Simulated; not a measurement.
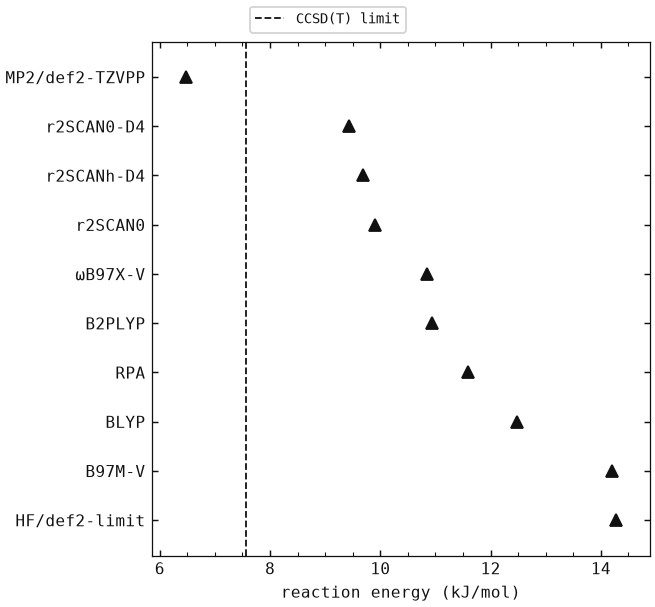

Electronic reaction energy of C₂H₇BrSi (C[SiH](C)Br) + HI (I) → C₂H₇ISi (C[SiH](C)I) + HBr (Br) (SMILES in brackets) at several levels (functionals in def2-TZVPP unless a basis is named), isolated molecules at PBE0-D4 triple-zeta geometries, minima by their frequencies, no zero-point or thermal terms. The line is frozen-core CCSD(T) at the basis limit (MP2 extrapolated from triple and quadruple zeta, plus CCSD(T) less MP2 in a smaller set). B2PLYP and RPA hold a correlation term that converges slowly with the basis, so part of the distance to the limit is basis error. No dispersion term is added to r2SCAN0, B2PLYP and BLYP. The distance of MP2/def2-TZVPP to the limit includes basis error. Core potentials past Kr.

What range do the values span, the line included?

From 6.5 kJ/mol (MP2/def2-TZVPP) to 14.3 kJ/mol (HF/def2-limit).

What do zero-point energy and temperature add?

Zero-point change 1.2 kJ/mol; at 298.15 K and 1 bar the CCSD(T) limit plus thermal terms gives an enthalpy of reaction of 9.1 and a free energy of 8.9 kJ/mol (harmonic PBE0-D4 modes, ideal gas).

Known limits of this run: no scalar relativity up to krypton; outer-core shells are correlated without core-valence functions, which makes the correlated values less sure; spin-orbit coupling is left out, and with I it can shift these values.
